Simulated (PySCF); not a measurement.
```xyz
4
charge 0, multiplicity 1
H     1.5606   -0.6295    0.0595
N     0.7826   -0.2716    0.5998
H     0.5203   -0.9953    1.2578
H     1.1316    0.5096    1.1413
```

Work out the structure from the coordinates.

Formula NH₃. This geometry has C3v symmetry. Coordination: 1 N trigonal pyramidal.

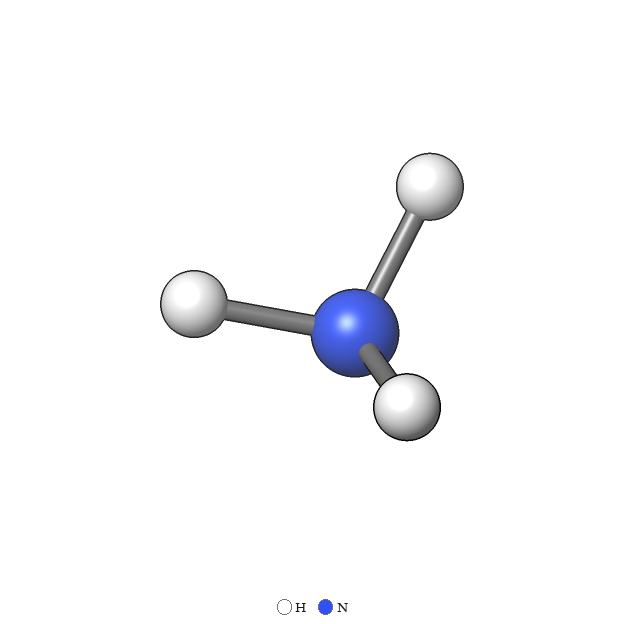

Simulated data, not a measurement (program: PySCF).

The r2SCAN-D4/def2-TZVPP run behind this (4 atoms in its input) needed 2.4 s of wall time on 4 threads of Arm Neoverse V1. The host was shared with other jobs.
